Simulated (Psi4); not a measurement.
# Single-point calculation, with input and output: BSiH$_{4}$O$_{2}$F (part 1 of 2)

BSiH$_{4}$O$_{2}$F, SMILES O[SiH2]B(O)F, computed with MP2/cc-pVQZ-F12, RHF (Psi4 1.11).

The geometry comes from this level: PBE0-D4/def2-TZVP.

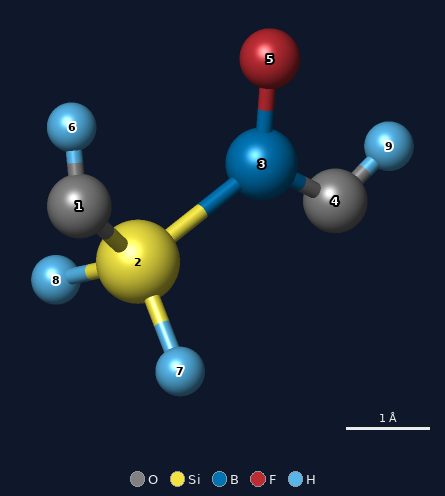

Fig. 1: The structure as given in the input (ball-and-stick view, seen at a tilt; atoms are numbered from 1 in the order of the input).

The input (calc.in):
```
memory 1.6 GB

molecule {
  0 1
  O      1.152500     0.650100     1.703000
  Si     0.837600    -0.439800     0.500200
  B     -0.701500     0.194000    -0.670900
  O     -0.968000    -0.381600    -1.859000
  F     -1.488500     1.196900    -0.250400
  H      0.401000     1.098100     2.092900
  H      2.093300    -0.579800    -0.278100
  H      0.493300    -1.781600     1.056300
  H     -1.731300    -0.002600    -2.311100
  symmetry c1
}

set globals {
  basis           cc-pVQZ-F12
  reference       rhf
  puream          true
  scf_type        df
  num_frozen_docc 9
}

energy('mp2')
```

Run on 1 thread of Intel Xeon @ 2.50GHz (Skylake/Cascade Lake), 189 GiB of memory available, shared host.

Launched with:
```bash
psi4 -n 1 calc.in calc.out
```

Output:
```
Psi4 1.11 release

   => Loading Basis Set <=

    Name: CC-PVQZ-F12
    Role: ORBITAL
    Keyword: BASIS

         ---------------------------------------------------------
                                   SCF
                              RHF Reference
                        1 Threads,   1525 MiB Core
         ---------------------------------------------------------

  ==> Geometry <==

    Molecular point group: c1
    Full point group: C1

    Geometry (in Angstrom), charge = 0, multiplicity = 1:

       Center              X                  Y                   Z               Mass
    ------------   -----------------  -----------------  -----------------  -----------------
         O            1.241340135156     0.484263674348     1.703852172507    15.994914619570
         SI           0.926440135156    -0.605636325652     0.501052172507    27.976926534650
         B           -0.612659864844     0.028163674348    -0.670047827493    11.009305360000
         O           -0.879159864844    -0.547436325652    -1.858147827493    15.994914619570
         F           -1.399659864844     1.031063674348    -0.249547827493    18.998403162730
         H            0.489840135156     0.932263674348     2.093752172507     1.007825032230
         H            2.182140135156    -0.745636325652    -0.277247827493     1.007825032230
         H            0.582140135156    -1.947436325652     1.057152172507     1.007825032230
         H           -1.642459864844    -0.168436325652    -2.310247827493     1.007825032230

  Running in c1 symmetry.

  Rotational constants: A =      0.23143  B =      0.07968  C =      0.06091 [cm^-1]
  Rotational constants: A =   6938.05847  B =   2388.71020  C =   1826.06606 [MHz]
  Nuclear repulsion =  215.356529037151603

  Charge       = 0
  Multiplicity = 1
  Electrons    = 48
  Nalpha       = 24
  Nbeta        = 24

  ==> Algorithm <==

  SCF Algorithm Type is DF.
  DIIS enabled.
  MOM disabled.
  Fractional occupation disabled.
  Guess Type is SAD.
  Energy threshold   = 1.00e-08
  Density threshold  = 1.00e-08
  Integral threshold = 1.00e-12

  ==> Primary Basis <==

  Basis Set: CC-PVQZ-F12
    Blend: CC-PVQZ-F12
    Number of shells: 166
    Number of basis functions: 580
    Number of Cartesian functions: 726
    Spherical Harmonics?: true
    Max angular momentum: 4

   => Loading Basis Set <=

    Name: (CC-PVQZ-F12 AUX)
    Role: JKFIT
    Keyword: DF_BASIS_SCF

  ==> Integral Setup <==

  ==> DiskDFJK: Density-Fitted J/K Matrices <==

    J tasked:                  Yes
    K tasked:                  Yes
    wK tasked:                  No
    Integrals threads:           1
    Memory [MiB]:             1144
    Algorithm:                Disk
    Integral Cache:           NONE
    Schwarz Cutoff:          1E-12
    Fitting Condition:       1E-10

   => Auxiliary Basis Set <=

  Basis Set: (CC-PVQZ-F12 AUX)
    Blend: CC-PV5Z-JKFIT
    Number of shells: 239
    Number of basis functions: 1097
    Number of Cartesian functions: 1591
    Spherical Harmonics?: true
    Max angular momentum: 6

  Minimum eigenvalue in the overlap matrix is 9.4953666425E-06.
  Reciprocal condition number of the overlap matrix is 7.9728652818E-07.
    Using symmetric orthogonalization.

  ==> Pre-Iterations <==

  SCF Guess: Superposition of Atomic Densities via on-the-fly atomic UHF (no occupation information).

   -------------------------
    Irrep   Nso     Nmo
   -------------------------
     A        580     580
   -------------------------
    Total     580     580
   -------------------------

  ==> Iterations <==

                           Total Energy        Delta E     RMS |[F,P]|

   @DF-RHF iter SAD:  -564.02465257751271   -5.64025e+02   0.00000e+00
   @DF-RHF iter   1:  -565.24340861352698   -1.21876e+00   1.19130e-03 DIIS/ADIIS
   @DF-RHF iter   2:  -565.36587766497860   -1.22469e-01   7.67764e-04 DIIS/ADIIS
   @DF-RHF iter   3:  -565.42626561877546   -6.03880e-02   7.91852e-05 DIIS
   @DF-RHF iter   4:  -565.42808295786222   -1.81734e-03   2.63520e-05 DIIS
   @DF-RHF iter   5:  -565.42826211166778   -1.79154e-04   7.69949e-06 DIIS
   @DF-RHF iter   6:  -565.42827797901282   -1.58673e-05   2.66864e-06 DIIS
   @DF-RHF iter   7:  -565.42827989016837   -1.91116e-06   4.66894e-07 DIIS
   @DF-RHF iter   8:  -565.42827998687744   -9.67091e-08   1.10453e-07 DIIS
   @DF-RHF iter   9:  -565.42827999192673   -5.04929e-09   2.91822e-08 DIIS
   @DF-RHF iter  10:  -565.42827999229883   -3.72097e-10   1.05717e-08 DIIS
   @DF-RHF iter  11:  -565.42827999232554   -2.67164e-11   3.89002e-09 DIIS
  Energy and wave function converged.

  ==> Post-Iterations <==

    Orbital Energies [Eh]
    ---------------------

    Doubly Occupied:

       1A    -68.784299     2A    -26.304694     3A    -20.593776
       4A    -20.555939     5A     -7.677814     6A     -6.129421
       7A     -4.236271     8A     -4.236143     9A     -4.235953
      10A     -1.619829    11A     -1.393396    12A     -1.341078
      13A     -0.807374    14A     -0.762395    15A     -0.749635
      16A     -0.711123    17A     -0.687085    18A     -0.630243
      19A     -0.589261    20A     -0.558231    21A     -0.553691
      22A     -0.546835    23A     -0.460541    24A     -0.428479

    Virtual:

      25A      0.023209    26A      0.031383    27A      0.034473
      28A      0.041446    29A      0.056084    30A      0.058041
      31A      0.061171    32A      0.095719    33A      0.102307
      34A      0.103925    35A      0.119990    36A      0.125264
      37A      0.131426    38A      0.136936    39A      0.147494
      40A      0.158142    41A      0.158599    42A      0.168284
      43A      0.181628    44A      0.192821    45A      0.200024
      46A      0.209476    47A      0.217483    48A      0.225533
      49A      0.237445    50A      0.243689    51A      0.249165
      52A      0.252337    53A      0.268306    54A      0.276132
      55A      0.292961    56A      0.308546    57A      0.327317
      58A      0.339946    59A      0.359892    60A      0.366340
      61A      0.371036    62A      0.393087    63A      0.402778
      64A      0.426547    65A      0.433167    66A      0.445664
      67A      0.461275    68A      0.472719    69A      0.489163
      70A      0.496311    71A      0.503770    72A      0.512881
      73A      0.523261    74A      0.525235    75A      0.545671
      76A      0.574150    77A      0.580373    78A      0.586707
      79A      0.591556    80A      0.598186    81A      0.608699
      82A      0.616948    83A      0.620706    84A      0.646094
      85A      0.648159    86A      0.662981    87A      0.670253
      88A      0.680479    89A      0.688066    90A      0.690852
      91A      0.702771    92A      0.715025    93A      0.735115
      94A      0.738029    95A      0.757987    96A      0.771984
      97A      0.776535    98A      0.784644    99A      0.810122
     100A      0.820212   101A      0.826436   102A      0.832840
     103A      0.850428   104A      0.859636   105A      0.879737
     106A      0.887558   107A      0.905364   108A      0.915148
     109A      0.926417   110A      0.939514   111A      0.957677
     112A      0.977097   113A      1.003239   114A      1.024808
     115A      1.032007   116A      1.071918   117A      1.092037
     118A      1.107752   119A      1.114634   120A      1.129508
     121A      1.140098   122A      1.156787   123A      1.175363
     124A      1.180863   125A      1.193208   126A      1.206184
     127A      1.226986   128A      1.247672   129A      1.250735
     130A      1.261098   131A      1.274562   132A      1.293940
     133A      1.315520   134A      1.322866   135A      1.337032
     136A      1.360366   137A      1.372031   138A      1.382554
     139A      1.393730   140A      1.398731   141A      1.417267
     142A      1.423097   143A      1.443869   144A      1.449911
     145A      1.474276   146A      1.486209   147A      1.507054
     148A      1.513822   149A      1.529002   150A      1.538654
     151A      1.551344   152A      1.561630   153A      1.580074
     154A      1.586328   155A      1.597176   156A      1.599411
     157A      1.606493   158A      1.627271   159A      1.638055
     160A      1.652521   161A      1.659276   162A      1.666673
     163A      1.667974   164A      1.688245   165A      1.698772
     166A      1.706892   167A      1.724998   168A      1.732432
     169A      1.753635   170A      1.762952   171A      1.781584
     172A      1.789069   173A      1.804771   174A      1.812248
     175A      1.823212   176A      1.846034   177A      1.856637
     178A      1.875231   179A      1.899273   180A      1.918129
     181A      1.934447   182A      1.947327   183A      1.971476
     184A      1.993807   185A      2.001871   186A      2.012697
     187A      2.028582   188A      2.050434   189A      2.057858
     190A      2.075522   191A      2.081738   192A      2.094735
     193A      2.099933   194A      2.136267   195A      2.158816
     196A      2.173554   197A      2.204798   198A      2.212899
     199A      2.220914   200A      2.240342   201A      2.254699
     202A      2.277389   203A      2.291672   204A      2.300245
     205A      2.324268   206A      2.340303   207A      2.350908
     208A      2.358584   209A      2.378412   210A      2.399064
     211A      2.403021   212A      2.416000   213A      2.444988
     214A      2.453838   215A      2.466352   216A      2.474226
     217A      2.479357   218A      2.489598   219A      2.521271
     220A      2.544681   221A      2.544893   222A      2.561404
     223A      2.576596   224A      2.603224   225A      2.628477
     226A      2.635681   227A      2.643381   228A      2.669026
     229A      2.675800   230A      2.692981   231A      2.699513
     232A      2.708063   233A      2.715858   234A      2.733354
     235A      2.741595   236A      2.761846   237A      2.772707
     238A      2.792906   239A      2.795559   240A      2.814836
     241A      2.823931   242A      2.844358   243A      2.855406
     244A      2.885755   245A      2.906834   246A      2.919578
     247A      2.937903   248A      2.952534   249A      2.959950
     250A      2.974142   251A      2.985230   252A      2.998851
     253A      3.018253   254A      3.065262   255A      3.069989
     256A      3.085684   257A      3.113847   258A      3.125217
     259A      3.138160   260A      3.146985   261A      3.163102
     262A      3.192680   263A      3.200853   264A      3.211911
     265A      3.254856   266A      3.263156   267A      3.275145
     268A      3.288366   269A      3.330469   270A      3.331464
     271A      3.347756   272A      3.365573   273A      3.394410
     274A      3.415186   275A      3.438325   276A      3.455664
     277A      3.485044   278A      3.514342   279A      3.562400
     280A      3.581153   281A      3.606462   282A      3.626069
     283A      3.638059   284A      3.660679   285A      3.681396
     286A      3.696199   287A      3.717528   288A      3.726297
     289A      3.742399   290A      3.763370   291A      3.772636
     292A      3.794860   293A      3.808939   294A      3.818205
     295A      3.870631   296A      3.883064   297A      3.888778
     298A      3.893479   299A      3.906815   300A      3.977650
     301A      3.988049   302A      4.008992   303A      4.014971
     304A      4.035475   305A      4.044427   306A      4.063177
```

Run time: the Psi4 run behind this (9 atoms in its input) took 5.7 min (wall time) on one thread of Intel Xeon at 2.5 GHz (Skylake/Cascade Lake). The machine was shared, so the time is rough.
